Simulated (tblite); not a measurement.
Geometry relaxation, with input and output: C₃H₅F₃O₂Si

System: C₃H₅F₃O₂Si, SMILES C=C(O[SiH2]O)C(F)(F)F.
Method: GFN2-xTB geometry optimisation, gas phase (tblite 0.8.0).

It belongs to a series of runs on one base structure; here: H on C replaced by CF3.

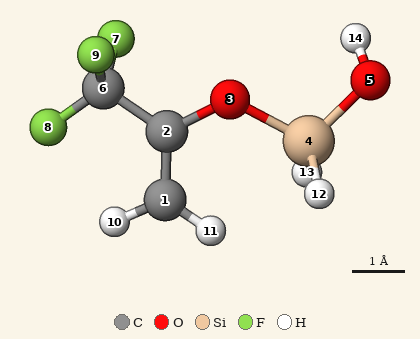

*The structure as given in the input (ball-and-stick view, seen on its broad side; atoms are numbered from 1 in the order of the input).*

Summary:

```csv
quantity,value
outcome,converged
total energy,−901.3780 eV
hardware,"1 CPU thread, shared host"
peak memory,0.18 GiB
```

Input:
```
{"job": {"kind": "relax", "xc": "GFN2-xTB", "basis": "xTB"}, "charge": 0, "multiplicity": 1}
C     -0.955600    -1.246000    -0.293500
C     -0.785600     0.002000     0.178400
O      0.526200     0.463000     0.474200
Si     1.942200    -0.359200    -0.111800
O      3.248100     0.687200     0.138100
C     -1.950200     0.909800     0.432400
F     -1.761400     2.048500    -0.367400
F     -3.117800     0.308300     0.058100
F     -1.879600     1.286600     1.743000
H     -1.996700    -1.552500    -0.488500
H     -0.118700    -1.895100    -0.468700
H      2.200900    -1.601500     0.673100
H      1.678800    -0.654100    -1.525300
H      2.968800     1.602600    -0.108600
```

The first line tells a small driver script what to run in tblite; the rest is the geometry in Å.

Run as:
```bash
OMP_NUM_THREADS=1 python <driver script> task.json out
```

What the program printed:
```
step      E/eV     max force
  0    -900.48554    3.343
  1    -900.90081    1.537
  2    -901.10176    1.864
  3    -901.18414    0.917
  4    -901.21618    0.400
  5    -901.23071    0.339
  6    -901.25033    0.371
  7    -901.26146    0.316
  8    -901.27230    0.244
  9    -901.28077    0.263
 10    -901.28943    0.251
 11    -901.29751    0.289
 12    -901.30664    0.257
 13    -901.31616    0.258
 14    -901.32444    0.209
 15    -901.33076    0.203
 16    -901.33592    0.199
 17    -901.34017    0.170
 18    -901.34376    0.157
 19    -901.34710    0.143
 20    -901.35038    0.132
 21    -901.35329    0.135
 22    -901.35530    0.105
 23    -901.35670    0.099
 24    -901.35815    0.121
 25    -901.36018    0.143
 26    -901.36262    0.109
 27    -901.36459    0.095
 28    -901.36584    0.100
 29    -901.36692    0.109
 30    -901.36812    0.123
 31    -901.36924    0.095
 32    -901.36998    0.056
 33    -901.37041    0.052
 34    -901.37077    0.051
 35    -901.37111    0.047
 36    -901.37135    0.041
 37    -901.37152    0.037
 38    -901.37173    0.039
 39    -901.37214    0.064
 40    -901.37283    0.085
 41    -901.37373    0.107
 42    -901.37469    0.078
 43    -901.37533    0.056
 44    -901.37570    0.058
 45    -901.37615    0.069
 46    -901.37622    0.161
 47    -901.37681    0.041
 48    -901.37706    0.046
 49    -901.37731    0.027
 50    -901.37740    0.025
 51    -901.37755    0.023
 52    -901.37762    0.025
 53    -901.37774    0.027
 54    -901.37783    0.024
 55    -901.37788    0.020
 56    -901.37791    0.016
 57    -901.37794    0.016
 58    -901.37796    0.014
 59    -901.37798    0.005
```

Trajectory as extended XYZ (Å, eV, eV/Å), 16 of the 60 frames kept, from step=0 to step=59:
```
14
Properties=species:S:1:pos:R:3:forces:R:3 step=0 energy=-900.48554
C    -0.9556   -1.2460   -0.2935   -1.1660   1.0140   0.2740
C    -0.7856    0.0020    0.1784    2.8640  -1.6990  -0.2940
O     0.5262    0.4630    0.4742   -1.2570  -0.9310  -1.0080
Si    1.9422   -0.3592   -0.1118    0.3640   1.0340   0.9820
O     3.2481    0.6872    0.1381   -2.4630  -0.0300  -0.7280
C    -1.9502    0.9098    0.4324    1.2970   0.7260  -0.4960
F    -1.7614    2.0485   -0.3674   -0.8680  -1.0910   1.2060
F    -3.1178    0.3083    0.0581    0.9970   1.2450   0.9420
F    -1.8796    1.2866    1.7430   -1.1210   0.0090  -1.2430
H    -1.9967   -1.5525   -0.4885    0.9590  -0.1330   0.0100
H    -0.1187   -1.8951   -0.4687   -0.3610  -0.0360   0.0260
H     2.2009   -1.6015    0.6731   -0.0570   0.6850  -0.2230
H     1.6788   -0.6541   -1.5253    0.1520   0.1940   0.1020
H     2.9688    1.6026   -0.1086    0.6590  -0.9880   0.4500
14
Properties=species:S:1:pos:R:3:forces:R:3 step=4 energy=-901.21618
C    -0.9756   -1.2481   -0.2949    0.0570  -0.1310  -0.0170
C    -0.7101   -0.0421    0.1691    0.1340   0.0500  -0.0370
O     0.5239    0.4259    0.4236   -0.2460   0.0170  -0.0990
Si    1.9078   -0.3416   -0.0865    0.0570   0.0010  -0.2110
O     3.1424    0.6742    0.1194   -0.3440  -0.1450   0.1040
C    -1.8617    0.9073    0.4137   -0.0720   0.2860   0.0980
F    -1.7971    2.0249   -0.3232    0.2420   0.1400  -0.0410
F    -3.0561    0.3713    0.1128    0.1490  -0.1530   0.0650
F    -1.9413    1.2939    1.6918    0.0380   0.0800   0.1440
H    -1.9728   -1.5669   -0.4926   -0.1950  -0.1590  -0.0590
H    -0.1533   -1.9035   -0.4688   -0.0260  -0.3880  -0.0950
H     2.1990   -1.5516    0.6645    0.0220   0.1460   0.1490
H     1.6933   -0.6366   -1.5040    0.0640   0.0530  -0.0500
H     3.0010    1.5924   -0.0916    0.1190   0.2020   0.0470
14
Properties=species:S:1:pos:R:3:forces:R:3 step=8 energy=-901.27230
C    -0.9797   -1.2722   -0.2993   -0.0820  -0.0150  -0.0010
C    -0.7127   -0.0549    0.1559   -0.1040  -0.0790   0.0160
O     0.5093    0.4264    0.3959    0.0110  -0.0650  -0.0960
Si    1.8886   -0.3456   -0.1103   -0.0090   0.0720  -0.0120
O     3.0875    0.6840    0.1392    0.1710   0.0910   0.1330
C    -1.8455    0.9299    0.4245    0.0390  -0.2400  -0.0200
F    -1.7591    2.0459   -0.3181    0.0670  -0.1140   0.1200
F    -3.0253    0.3624    0.1304   -0.1050   0.1590  -0.0390
F    -1.9377    1.3148    1.7063    0.1860   0.0250  -0.1140
H    -1.9854   -1.5926   -0.4987    0.0360  -0.0140   0.0450
H    -0.1778   -1.9673   -0.4834   -0.1910   0.0610   0.0220
H     2.2022   -1.5147    0.6928   -0.0180   0.0750   0.0630
H     1.7062   -0.6275   -1.5265    0.0170  -0.0290  -0.1420
H     3.0286    1.6110   -0.0751   -0.0170   0.0730   0.0260
14
Properties=species:S:1:pos:R:3:forces:R:3 step=12 energy=-901.30664
C    -1.0060   -1.2964   -0.3017   -0.0880  -0.0830   0.0070
C    -0.7275   -0.0836    0.1490    0.0810  -0.0540  -0.0570
O     0.4939    0.4125    0.3531    0.0190  -0.0340  -0.0280
Si    1.8932   -0.3270   -0.1354    0.1350   0.0240  -0.0220
O     3.0779    0.7125    0.1833   -0.0700  -0.0190  -0.0440
C    -1.8338    0.9095    0.4281   -0.0220   0.1610  -0.0180
F    -1.7084    2.0321   -0.2961    0.0350  -0.0050  -0.2050
F    -3.0351    0.3927    0.1341   -0.0470   0.1190   0.0750
F    -1.8849    1.3261    1.6999    0.0240  -0.2050   0.1180
H    -2.0060   -1.6181   -0.4915   -0.2500  -0.0080   0.0610
H    -0.2301   -2.0072   -0.4918    0.1310  -0.0430  -0.0330
H     2.1982   -1.4646    0.7252   -0.0250   0.0960  -0.1000
H     1.7235   -0.6256   -1.5684    0.1060   0.0570   0.2150
H     3.0443    1.6367   -0.0544   -0.0300  -0.0060   0.0310
14
Properties=species:S:1:pos:R:3:forces:R:3 step=16 energy=-901.33592
C    -1.0476   -1.3371   -0.3027    0.0080   0.0100   0.0000
C    -0.7393   -0.1212    0.1267   -0.1270   0.0390  -0.0900
O     0.4816    0.3869    0.3032   -0.0900  -0.0270  -0.0120
Si    1.9117   -0.3035   -0.1546   -0.1140  -0.0050   0.1240
O     3.0662    0.7434    0.2168    0.0470   0.0530  -0.0390
C    -1.8188    0.9070    0.4250    0.0300  -0.0470  -0.0360
F    -1.6544    2.0166   -0.3122    0.0100   0.0280   0.0310
F    -3.0515    0.4539    0.1554    0.0380   0.0080   0.0280
F    -1.8274    1.2946    1.7090    0.0370  -0.0210  -0.0590
H    -2.0669   -1.6405   -0.4657    0.0860   0.0330   0.1070
H    -0.2653   -2.0468   -0.5054   -0.0960   0.0100  -0.0190
H     2.1929   -1.4048    0.7377    0.0830  -0.1790   0.0230
H     1.7666   -0.6131   -1.5718    0.1190   0.0130  -0.0570
H     3.0513    1.6642   -0.0280   -0.0300   0.0840  -0.0020
14
Properties=species:S:1:pos:R:3:forces:R:3 step=20 energy=-901.35038
C    -1.0725   -1.3572   -0.3036   -0.0310   0.0240  -0.0170
C    -0.7610   -0.1353    0.0957    0.1170  -0.0120   0.0370
O     0.4592    0.3701    0.2731    0.0950   0.0510  -0.0170
Si    1.9110   -0.2940   -0.1413    0.1080  -0.0640  -0.0420
O     3.0598    0.7699    0.2228   -0.1100  -0.0010  -0.0140
C    -1.8107    0.9040    0.4146   -0.0510   0.0400   0.0000
F    -1.6233    2.0151   -0.3157   -0.0480   0.0460   0.0680
F    -3.0589    0.4897    0.1713   -0.0510  -0.0310  -0.0580
F    -1.7836    1.2705    1.7039    0.0410   0.0710  -0.0050
H    -2.0951   -1.6499   -0.4265   -0.0820  -0.0650   0.0120
H    -0.3007   -2.0697   -0.5186   -0.0130  -0.0500  -0.0170
H     2.2077   -1.4085    0.7434    0.0160  -0.0060  -0.0500
H     1.8223   -0.6001   -1.5730    0.0750   0.0200   0.0970
H     3.0451    1.6949   -0.0127   -0.0660  -0.0220   0.0050
14
Properties=species:S:1:pos:R:3:forces:R:3 step=24 energy=-901.35815
C    -1.0881   -1.3636   -0.3064    0.0050  -0.0010   0.0250
C    -0.7598   -0.1412    0.0846   -0.0480   0.0260   0.0030
O     0.4622    0.3659    0.2520   -0.0040  -0.0720  -0.0440
Si    1.9208   -0.3010   -0.1377   -0.0110   0.0150  -0.0130
O     3.0416    0.7854    0.2267    0.0760   0.0110   0.0930
C    -1.8085    0.9070    0.4100    0.0490  -0.0040   0.0240
F    -1.6197    2.0259   -0.3058   -0.0410   0.0080  -0.0270
F    -3.0630    0.5016    0.1710    0.0790   0.0050   0.0090
F    -1.7588    1.2720    1.7000   -0.0480  -0.0050   0.0160
H    -2.1156   -1.6630   -0.4024    0.0340   0.0420   0.0050
H    -0.3269   -2.0892   -0.5284   -0.0340   0.0270   0.0080
H     2.2212   -1.4175    0.7390    0.0080  -0.0170   0.0000
H     1.8675   -0.5925   -1.5640    0.0310  -0.0560  -0.0830
H     3.0264    1.7098   -0.0052   -0.0960   0.0210  -0.0160
14
Properties=species:S:1:pos:R:3:forces:R:3 step=28 energy=-901.36584
C    -1.1092   -1.3688   -0.3013   -0.0020   0.0210   0.0250
C    -0.7626   -0.1457    0.0734    0.0230   0.0220  -0.0360
O     0.4693    0.3431    0.2137    0.0170   0.0270  -0.0040
Si    1.9441   -0.3048   -0.1419   -0.0060  -0.0250  -0.0410
O     3.0336    0.8077    0.2575   -0.0630  -0.0120  -0.0090
C    -1.7966    0.9163    0.4111   -0.0180  -0.0360  -0.0170
F    -1.6260    2.0403   -0.3025    0.0920  -0.0360   0.0170
F    -3.0508    0.5140    0.1718   -0.0270  -0.0480   0.0530
F    -1.7423    1.2728    1.7038   -0.0190  -0.0070  -0.0380
H    -2.1376   -1.6667   -0.3735   -0.0270   0.0650   0.0000
H    -0.3633   -2.1049   -0.5374    0.0280   0.0420   0.0240
H     2.2378   -1.4281    0.7302    0.0070   0.0170   0.0030
H     1.9319   -0.6007   -1.5725    0.0290  -0.0180  -0.0040
H     2.9709    1.7252    0.0012   -0.0350  -0.0110   0.0290
14
Properties=species:S:1:pos:R:3:forces:R:3 step=31 energy=-901.36924
C    -1.1198   -1.3701   -0.2955    0.0020   0.0150  -0.0270
C    -0.7626   -0.1457    0.0618    0.0320  -0.0510   0.0360
O     0.4723    0.3358    0.1940   -0.0040   0.0490  -0.0260
Si    1.9508   -0.3083   -0.1497    0.0210  -0.0110   0.0180
O     3.0216    0.8165    0.2705   -0.0770  -0.0050  -0.0550
C    -1.7923    0.9128    0.4085    0.0010   0.0520   0.0100
F    -1.6107    2.0379   -0.3000    0.0070  -0.0100  -0.0310
F    -3.0499    0.5157    0.1822   -0.0210  -0.0260  -0.0370
F    -1.7357    1.2690    1.6996    0.0300  -0.0020   0.0660
H    -2.1520   -1.6569   -0.3599   -0.0050   0.0300   0.0000
H    -0.3761   -2.1051   -0.5374    0.0240  -0.0180   0.0120
H     2.2456   -1.4272    0.7284   -0.0040   0.0170  -0.0080
H     1.9648   -0.6071   -1.5793    0.0120  -0.0100  -0.0040
H     2.9431    1.7323    0.0102   -0.0180  -0.0290   0.0440
14
Properties=species:S:1:pos:R:3:forces:R:3 step=35 energy=-901.37111
C    -1.1224   -1.3680   -0.2960    0.0150  -0.0090   0.0060
C    -0.7588   -0.1464    0.0630   -0.0120   0.0270  -0.0030
O     0.4760    0.3377    0.1780   -0.0020  -0.0030  -0.0010
Si    1.9535   -0.3154   -0.1548   -0.0290   0.0000  -0.0190
O     3.0065    0.8195    0.2724    0.0380  -0.0060  -0.0110
C    -1.7883    0.9153    0.4110    0.0060  -0.0340   0.0050
F    -1.6072    2.0377   -0.3010   -0.0060  -0.0110   0.0100
F    -3.0453    0.5120    0.1815    0.0220   0.0320   0.0050
F    -1.7313    1.2698    1.7042    0.0070  -0.0030  -0.0260
H    -2.1578   -1.6460   -0.3523    0.0160   0.0000  -0.0010
H    -0.3816   -2.1075   -0.5354   -0.0060  -0.0040  -0.0030
H     2.2510   -1.4295    0.7261   -0.0150  -0.0070   0.0100
H     1.9877   -0.6150   -1.5840   -0.0100  -0.0150   0.0040
H     2.9172    1.7353    0.0208   -0.0250   0.0320   0.0240
14
Properties=species:S:1:pos:R:3:forces:R:3 step=39 energy=-901.37214
C    -1.1227   -1.3702   -0.2948   -0.0060   0.0030   0.0040
C    -0.7590   -0.1478    0.0602    0.0280  -0.0380  -0.0220
O     0.4749    0.3393    0.1683    0.0140   0.0090   0.0090
Si    1.9521   -0.3149   -0.1591    0.0500   0.0060   0.0250
O     3.0071    0.8219    0.2656   -0.0190   0.0190  -0.0380
C    -1.7847    0.9114    0.4113    0.0030   0.0600  -0.0220
F    -1.6003    2.0325   -0.3018    0.0160   0.0440  -0.0040
F    -3.0441    0.5214    0.1834   -0.0300  -0.0370   0.0120
F    -1.7205    1.2655    1.7030   -0.0010   0.0100   0.0270
H    -2.1594   -1.6418   -0.3473   -0.0020  -0.0290  -0.0010
H    -0.3856   -2.1118   -0.5357    0.0080  -0.0140  -0.0100
H     2.2466   -1.4270    0.7280   -0.0230   0.0130  -0.0090
H     1.9953   -0.6227   -1.5859   -0.0200  -0.0110  -0.0030
H     2.8998    1.7437    0.0383   -0.0180  -0.0330   0.0340
14
Properties=species:S:1:pos:R:3:forces:R:3 step=43 energy=-901.37533
C    -1.1118   -1.3697   -0.2888   -0.0280   0.0130  -0.0440
C    -0.7468   -0.1433    0.0520   -0.0130  -0.0030   0.0170
O     0.4857    0.3505    0.1526   -0.0070  -0.0250  -0.0120
Si    1.9580   -0.3212   -0.1690   -0.0020  -0.0060  -0.0020
O     3.0114    0.8270    0.2259   -0.0060   0.0250  -0.0120
C    -1.7750    0.9165    0.4088    0.0110   0.0010  -0.0030
F    -1.5938    2.0405   -0.3002    0.0000   0.0110   0.0000
F    -3.0360    0.5238    0.1886    0.0240  -0.0110  -0.0070
F    -1.7068    1.2672    1.7027    0.0150  -0.0020  -0.0080
H    -2.1500   -1.6363   -0.3403   -0.0140  -0.0250   0.0210
H    -0.3863   -2.1212   -0.5375    0.0290   0.0440   0.0190
H     2.2241   -1.4314    0.7276    0.0090  -0.0090   0.0220
H     2.0004   -0.6584   -1.5887   -0.0170   0.0020  -0.0110
H     2.8260    1.7555    0.0998   -0.0010  -0.0150   0.0200
14
Properties=species:S:1:pos:R:3:forces:R:3 step=47 energy=-901.37681
C    -1.1097   -1.3669   -0.2926    0.0000   0.0010   0.0150
C    -0.7411   -0.1416    0.0480   -0.0190   0.0200  -0.0310
O     0.4916    0.3533    0.1381   -0.0040  -0.0290   0.0020
Si    1.9621   -0.3269   -0.1755   -0.0090  -0.0210  -0.0180
O     3.0096    0.8358    0.1947    0.0000  -0.0270  -0.0030
C    -1.7660    0.9198    0.4064   -0.0040  -0.0110   0.0140
F    -1.5876    2.0460   -0.2999   -0.0040  -0.0130   0.0060
F    -3.0271    0.5249    0.1911    0.0130   0.0120  -0.0130
F    -1.6928    1.2664    1.7014    0.0100   0.0140   0.0000
H    -2.1480   -1.6358   -0.3301    0.0000  -0.0230   0.0010
H    -0.3815   -2.1181   -0.5348    0.0080   0.0330  -0.0030
H     2.2115   -1.4354    0.7311    0.0170   0.0140   0.0120
H     2.0036   -0.6818   -1.5916   -0.0060   0.0070   0.0060
H     2.7748    1.7598    0.1474   -0.0040   0.0220   0.0120
14
Properties=species:S:1:pos:R:3:forces:R:3 step=51 energy=-901.37755
C    -1.1121   -1.3682   -0.2932    0.0040  -0.0060   0.0110
C    -0.7425   -0.1415    0.0405   -0.0010  -0.0030   0.0210
O     0.4918    0.3483    0.1290   -0.0040   0.0130  -0.0030
Si    1.9629   -0.3305   -0.1805   -0.0080   0.0010  -0.0010
O     3.0054    0.8406    0.1784    0.0040  -0.0030   0.0000
C    -1.7608    0.9216    0.4061   -0.0060   0.0030  -0.0070
F    -1.5812    2.0481   -0.2989   -0.0030   0.0090  -0.0030
F    -3.0225    0.5302    0.1920   -0.0150   0.0150   0.0100
F    -1.6803    1.2674    1.7011   -0.0050  -0.0020  -0.0070
H    -2.1487   -1.6445   -0.3242    0.0030  -0.0050  -0.0060
H    -0.3788   -2.1135   -0.5358    0.0070  -0.0010  -0.0130
H     2.2085   -1.4304    0.7376    0.0220   0.0000   0.0040
H     2.0032   -0.6903   -1.5940    0.0070  -0.0070  -0.0100
H     2.7546    1.7622    0.1754   -0.0050  -0.0130   0.0050
14
Properties=species:S:1:pos:R:3:forces:R:3 step=55 energy=-901.37788
C    -1.1095   -1.3681   -0.2897    0.0010   0.0020  -0.0200
C    -0.7425   -0.1401    0.0420   -0.0040   0.0020  -0.0050
O     0.4922    0.3502    0.1267   -0.0030   0.0010   0.0020
Si    1.9616   -0.3337   -0.1828    0.0030   0.0020  -0.0030
O     3.0043    0.8395    0.1686    0.0020   0.0110   0.0000
C    -1.7612    0.9238    0.4055   -0.0030  -0.0030   0.0040
F    -1.5823    2.0505   -0.2997    0.0040  -0.0050   0.0010
F    -3.0238    0.5337    0.1930   -0.0010   0.0050   0.0070
F    -1.6789    1.2690    1.7005   -0.0090   0.0090   0.0000
H    -2.1452   -1.6475   -0.3245    0.0020  -0.0020   0.0060
H    -0.3734   -2.1088   -0.5386    0.0010  -0.0050   0.0050
H     2.2127   -1.4297    0.7396    0.0040   0.0020  -0.0060
H     2.0031   -0.6972   -1.5960    0.0010  -0.0060   0.0060
H     2.7423    1.7578    0.1888    0.0020  -0.0120   0.0030
14
Properties=species:S:1:pos:R:3:forces:R:3 step=59 energy=-901.37798
C    -1.1090   -1.3681   -0.2924   -0.0010   0.0020   0.0050
C    -0.7427   -0.1402    0.0403    0.0010   0.0000   0.0000
O     0.4922    0.3506    0.1237    0.0010  -0.0040   0.0000
Si    1.9619   -0.3341   -0.1847   -0.0010   0.0030   0.0020
O     3.0037    0.8416    0.1616    0.0000  -0.0020  -0.0030
C    -1.7602    0.9245    0.4056   -0.0010   0.0020   0.0020
F    -1.5798    2.0508   -0.2998    0.0000  -0.0030  -0.0030
F    -3.0238    0.5369    0.1954   -0.0030  -0.0030  -0.0030
F    -1.6769    1.2706    1.7003    0.0010   0.0030   0.0040
H    -2.1442   -1.6497   -0.3220    0.0020   0.0010  -0.0030
H    -0.3720   -2.1090   -0.5388   -0.0040   0.0000  -0.0030
H     2.2129   -1.4282    0.7402    0.0010   0.0000  -0.0040
H     2.0039   -0.7029   -1.5961    0.0020  -0.0030   0.0010
H     2.7333    1.7567    0.2004    0.0020   0.0040   0.0030
```

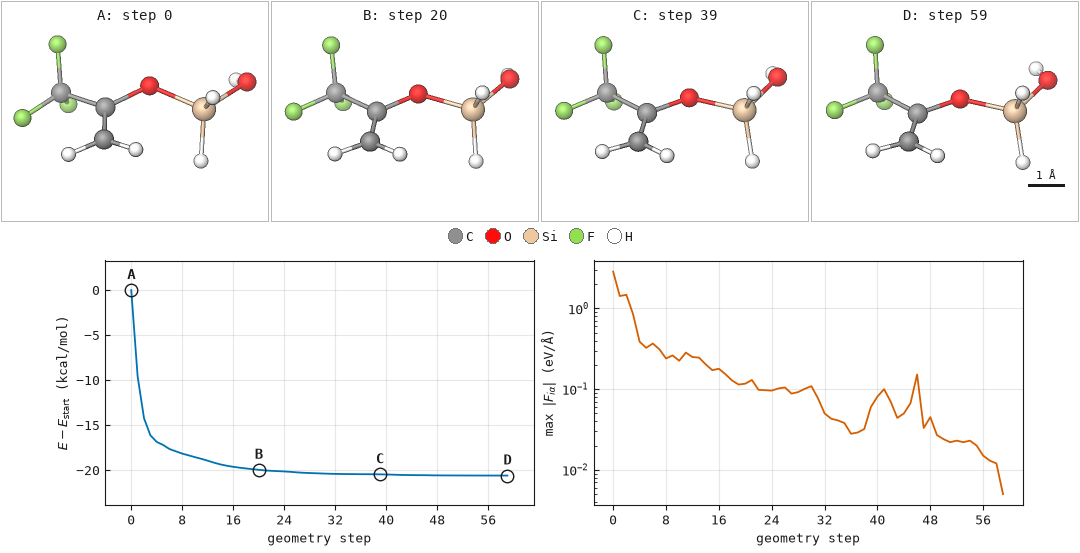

*Frames of the relaxation (ball-and-stick view, seen at a tilt) above the curves, on which the letters mark them (steps are counted from 0).*

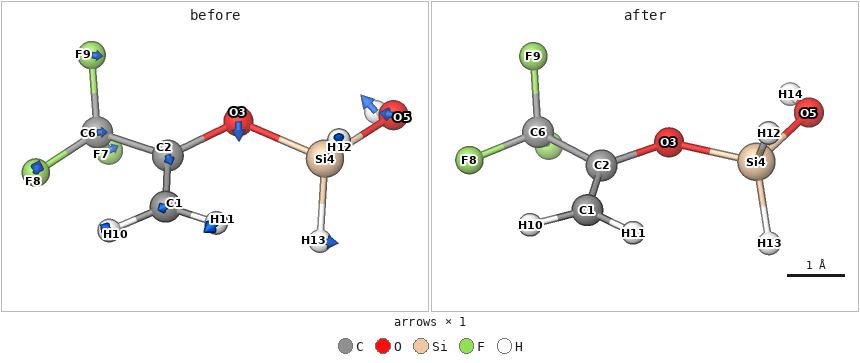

*Before (left) and after (right) the relaxation, at one scale (ball-and-stick view, seen at a tilt). The blue arrows give the displacements, at true length.*

Over 59 geometry steps the energy falls by 20.6 kcal/mol. Largest force component: 2.9 eV/Å at the start, 0.005 eV/Å at the end. H14 moves most after the best rigid fit: 0.42 Å. By element the largest moves are H 0.42 Å, O 0.37 Å, F 0.28 Å, C 0.20 Å, Si 0.08 Å. Distances before and after: C2–O3 1.422 → 1.331 Å, O3–Si4 1.739 → 1.650 Å, Si4–O5 1.692 → 1.609 Å, C6–F7 1.404 → 1.341 Å. Among the angles that change: Si4–O5–H14 108.5° → 121.7°, C2–O3–Si4 121.9° → 131.4°, F8–C6–F9 115.4° → 106.5°. (Atoms are counted from 1 in the order of the input.)

The GFN2-xTB geometry optimisation behind this (14 atoms in its input) took 0.4 s on one thread of Arm Neoverse V1. The machine was shared with other jobs.
